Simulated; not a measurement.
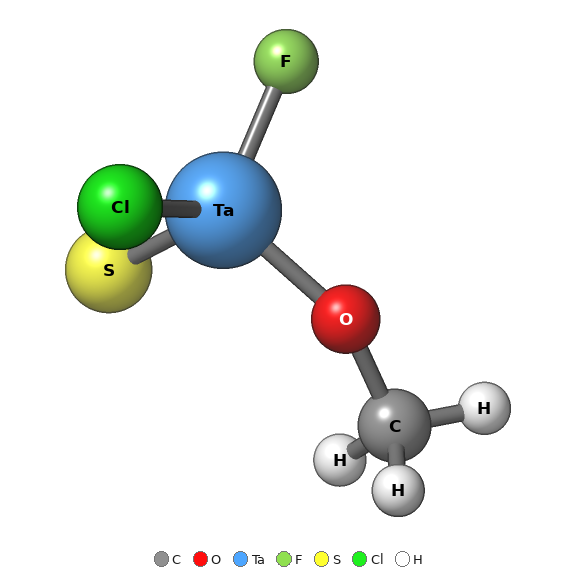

The species is neutral and a spin singlet. Computed geometry: PBE0-D4/def2-TZVP optimisation. Program: an electronic-structure code.

Tabulate HOMO–LUMO gap (eV), HOMO energy (eV) at these levels: B3LYP-D4/def2-TZVPP; B97M-V/def2-TZVPP; BHLYP-D4/def2-TZVPP; PBE0-D4/def2-SVP; PBE0-D4/def2-TZVPP; SPW92 (LDA)/def2-TZVPP; r2SCAN0-D4/def2-TZVPP; revPBE-D4/def2-TZVPP; ωB97M-V/def2-QZVPP; ωB97M-V/def2-SVP.

```json
{"level": "B3LYP-D4/def2-TZVPP", "HOMO–LUMO gap (eV)": "5.59", "HOMO energy (eV)": "−7.58"}
{"level": "B97M-V/def2-TZVPP", "HOMO–LUMO gap (eV)": "4.56", "HOMO energy (eV)": "−6.97"}
{"level": "BHLYP-D4/def2-TZVPP", "HOMO–LUMO gap (eV)": "7.97", "HOMO energy (eV)": "−8.83"}
{"level": "PBE0-D4/def2-SVP", "HOMO–LUMO gap (eV)": "6.08", "HOMO energy (eV)": "−7.89"}
{"level": "PBE0-D4/def2-TZVPP", "HOMO–LUMO gap (eV)": "6.03", "HOMO energy (eV)": "−7.84"}
{"level": "SPW92 (LDA)/def2-TZVPP", "HOMO–LUMO gap (eV)": "4.03", "HOMO energy (eV)": "−6.83"}
{"level": "r2SCAN0-D4/def2-TZVPP", "HOMO–LUMO gap (eV)": "6.30", "HOMO energy (eV)": "−8.04"}
{"level": "revPBE-D4/def2-TZVPP", "HOMO–LUMO gap (eV)": "4.10", "HOMO energy (eV)": "−6.59"}
{"level": "ωB97M-V/def2-QZVPP", "HOMO–LUMO gap (eV)": "10.17", "HOMO energy (eV)": "−9.94"}
{"level": "ωB97M-V/def2-SVP", "HOMO–LUMO gap (eV)": "10.27", "HOMO energy (eV)": "−9.94"}
```

Cost: 10 timed runs behind this (inputs of 9 atoms) took 3 to 25 s of wall time each (median 11 s), on 2 threads of AMD EPYC 7R13, plus one NVIDIA H100 GPU for 8 of the runs. For example: PBE0-D4/def2-SVP single point, 3 s on 2 threads; wB97M-V/def2-QZVPP single point, 25 s on one NVIDIA H100 GPU, with 2 threads. Each time covers all that its run computed. The hosts and some GPUs were shared, and the program was a development build.
